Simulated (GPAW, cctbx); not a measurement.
# Structure factors of CO₂ by PBE, LDA and r²SCAN

CO₂ (space group P4₂/mnm, No. 136); a = 5.540 Å and c = 2.144 Å. The same cell was run with PBE, LDA and r²SCAN in GPAW, and the bars show how far three structure factors of the conventional cell lie from those by PBE. The cell and the atoms were relaxed with PBE first. Core electrons are frozen as in free atoms, for r²SCAN as in those by PBE.

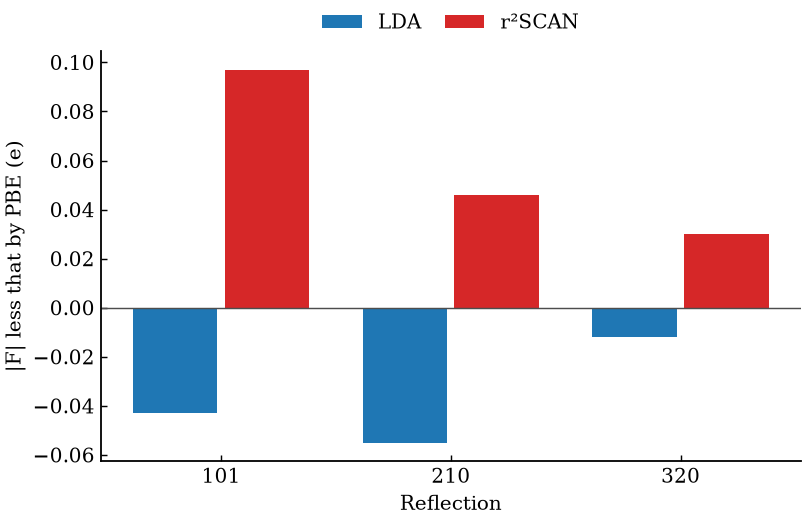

| functional | F(101) (e) | F(210) (e) | F(320) (e) |
| --- | --- | --- | --- |
| PBE | 7.995 | 16.657 | 10.406 |
| LDA | 7.952 | 16.602 | 10.394 |
| r²SCAN | 8.092 | 16.703 | 10.436 |

The largest difference is 0.097 e, by r²SCAN on 101. For comparison, bonding itself changes |F| of 101 by 0.666 e with PBE, so the choice of functional is a small correction to it. Whether CO₂ takes this structure at room conditions isn't tested here.

Unless a measurement is named, the values are calculated.

Run times and hardware (CO2), on shared hosts:

| program | run | level | atoms | k-mesh | cutoff | hardware | runs | wall time |
| --- | --- | --- | --- | --- | --- | --- | --- | --- |
| GPAW | SCF and density | PBE | 6 | 9×4×4 | 550 eV | 4 MPI ranks of AMD EPYC 7B13 (Zen 3) | 1 | 9.2 s |
| cctbx | structure factors | – | – | – | – | 1 thread of AMD EPYC 7B13 (Zen 3) | 3 | 0.27 to 0.29 s each |
| GPAW | SCF and density | LDA | 6 | 9×4×4 | 550 eV | 4 MPI ranks of AMD EPYC 7B13 (Zen 3) | 1 | 9.1 s |
| GPAW | SCF and density | r2SCAN | 6 | 9×4×4 | 550 eV | 4 MPI ranks of AMD EPYC 7B13 (Zen 3) | 1 | 17 s |

Each time is that of one step. Some steps read the files of earlier runs, which need not all be listed here.
